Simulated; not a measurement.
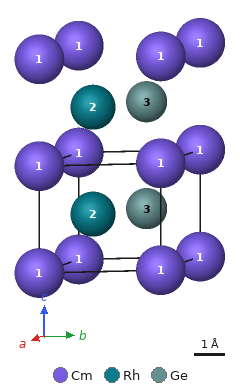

Starting structure of a crystal of CmGeRh (built on the BaPtSb type). The picture is a spheres-only view of the cell of the calculation, repeated 1 × 1 × 2 with one cell outlined, seen slightly off an axis.

Computed with an electronic-structure code, DFT PBEsol, scalar-relativistic, plane waves, PAW.

Input file:
```yaml
crystal:
  lattice:
    - [4.2724207017, 0.0, 0.0]
    - [-2.1362103509, 3.7000248633, 0.0]
    - [0.0, 0.0, 3.7095919627]
  atoms:
    - { symbol: Cm, position: [0.0, 0.0, 0.0], spin: 7.29 }
    - { symbol: Rh, position: [0.6666666667, 0.3333333333, 0.5] }
    - { symbol: Ge, position: [0.3333333333, 0.6666666667, 0.5] }
basis:
  ecutwfc: 420
  ecutrho_ratio: 4
kpoints:
  mp_grid: { grid: [8, 8, 8] }
hamiltonian:
  xc: pbesol
scf:
  occupations: { method: gaussian, width: 0.05 }
  lower_state_search: "off"
output:
  forces: true
  stress: true
  eigenvalues: true
  populations: true
magnetization:
  spin_polarized: true
relax:
  f_tol: 0.01
  max_steps: 40
  cell: { stress_tol: 0.1, fix: [volume] }
checkpoint:
  read: start.run
  write: ck
  compress: false
  write_wavefunctions: false
  write_every: 100000
```

Q: What does the optimiser find from here?

A: No atom moves by more than 0.005 Å relative to the cell. The drawn cell changes at constant volume: a = b 4.272 → 4.290 Å (+0.4 %), c 3.710 → 3.679 Å (−0.8 %). Among the contacts that change: Rh2–Ge3 2.467 → 2.477 Å. The space group stays P-6m2 (No. 187). The energy falls by 0.5 meV per atom in 2 accepted moves (3 points after the start). All forces vanish by symmetry, so only the cell relaxes. Pressure: 0.13 GPa at the start and −0.30 GPa at the end. At 1 point the geometry stayed and the basis and grid were re-selected for the new cell (energy shift of less than 0.05 meV per atom at most each time). The run may lie on a higher electronic state than the lowest, so the end point isn't shown to be the ground-state structure. The run took about 4 core-minutes on a shared host.

Final geometry:

```
Cm Rh Ge
1.0
     4.29011    0.00000    0.00000
    -2.14505    3.71534    0.00000
     0.00000    0.00000    3.67907
Cm Rh Ge
1 1 1
Cartesian
  0.0000 0.0000 3.6791
  2.1451 1.2384 1.8395
  0.0000 2.4769 1.8395
```
